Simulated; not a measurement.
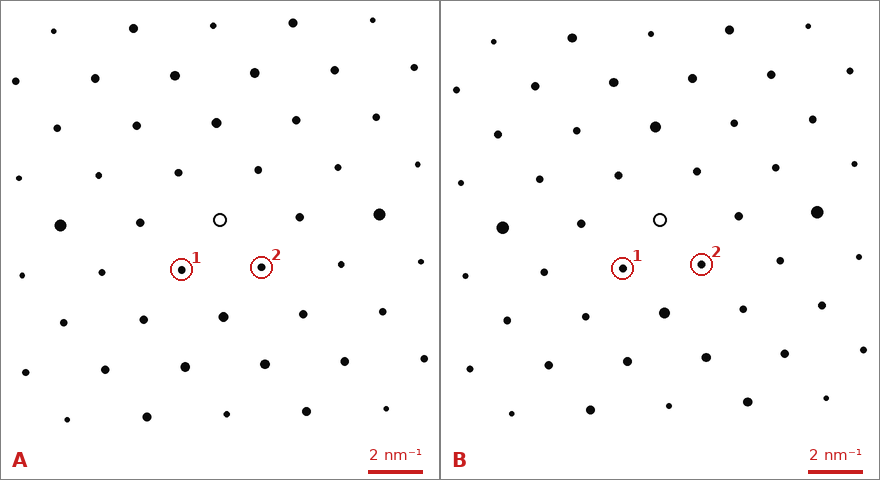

Kinematic electron diffraction patterns (120 kV, B = 0.5 Å², same scale) along [001] of the run's own cell, for the start and the end of one relaxation of KAs3Pt with the program, DFT, PAW plane waves, r2scan. k mesh 7×7×7. The start is a generated model structure, and the relaxation ends in the nearest stationary point of its symmetry, not necessarily the ground state. Spot 1 is -1 0 0 and spot 2 is 0 -1 0 in both.

Start structure:

```
K Pt As
1.0
     0.00000    4.76420    0.00000
     4.76420    0.00000    0.00000
     2.38210    2.38210   -5.34197
K Pt As
1 1 3
Direct
  0.00000 0.00000 0.00000
  0.64790 0.64790 0.70420
  0.40040 0.40040 0.19920
  0.75370 0.25370 0.49260
  0.25370 0.75370 0.49260
```

Which pattern belongs to the start structure, and which to the relaxed one?

Answer. B is the start: its cell gives d(1) = 4.351 Å, d(2) = 4.351 Å and an angle of 80.5°. A is the relaxed structure, with d(1) = 4.220 Å (-3.0 %), d(2) = 4.220 Å (-3.0 %) and 78.8°.

What did the relaxation do to the structure and the energy?

Answer. The volume changed by -12.7 % to 21.17 Å³ an atom; with the mean shift removed, the atoms moved by up to 0.15 Å relative to the cell; the space group stayed I4mm (No. 107); the free energy fell by 130 meV an atom. Relaxed cell: a = 4.702 Å, b = 4.702 Å, c = 5.828 Å, α = 66.21°, β = 66.21°, γ = 90.00°.

Run time: the run behind this (5 atoms in its input) took 2.9 min (wall time) on 2 threads of Arm Neoverse V2. The command was `dft run input.yaml --threads 2 --pin off --max-ram 3584MiB --backend cpu --events-out ev --progress --plain --runs-dir out`. The host was shared, so the time is rough. The program was a development build.
